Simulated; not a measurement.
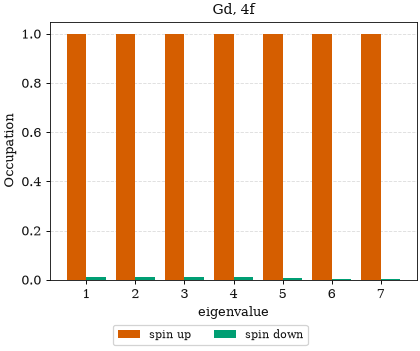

Eigenvalues of the local occupation matrix of the f shell (Löwdin-orthogonalised atomic projectors).

System: GdSi2Ag2, space group I4/mmm, 5 atoms in the cell.

```cif
data_structure
_symmetry_space_group_name_H-M 'P 1'
_symmetry_Int_Tables_number 1
_cell_length_a 6.1669
_cell_length_b 6.1669
_cell_length_c 6.1669
_cell_angle_alpha 140.734
_cell_angle_beta 140.734
_cell_angle_gamma 56.740
_cell_volume 93.19
loop_
_atom_site_label
_atom_site_type_symbol
_atom_site_fract_x
_atom_site_fract_y
_atom_site_fract_z
_atom_site_occupancy
Gd1 Gd 0.00000 0.00000 0.00000 1
Ag1 Ag 0.75000 0.25000 0.50000 1
Ag2 Ag 0.25000 0.75000 0.50000 1
Si1 Si 0.37400 0.37400 0.00000 1
Si2 Si 0.62600 0.62600 0.00000 1
```

Computed with an electronic-structure code: DFT r2SCAN, scalar-relativistic, plane waves, PAW, spin-polarised, 6×6×6 k mesh, 500 eV cutoff.

How many states of the shell are filled, counting eigenvalues over 0.6?

Counting eigenvalues over 0.6 as filled, Gd has 7 filled f states (f⁷), 7 up and 0 down; the eigenvalues sum to 7.1.

The run may have settled in a state above the lowest, so this need not be the ground state. The atoms aren't at rest in this cell (largest force 2.8 eV/Å), so the relaxed material can differ. The k mesh is coarse for this system. Spin-orbit coupling is left out, which matters for Gd. Open shells can settle in several states, and this one need not be the lowest.

Timing: the r2SCAN single point behind this (5 atoms in its input) took 7 s of wall time on 8 threads of Intel Xeon 6975P-C (Granite Rapids), with a peak memory of 0.96 GiB. Command: `dft run input.yaml --threads 8 --pin off --max-ram 14336MiB --backend cpu --events-out ev --progress --plain --runs-dir out`. The host was shared with other jobs. The program was a development build.
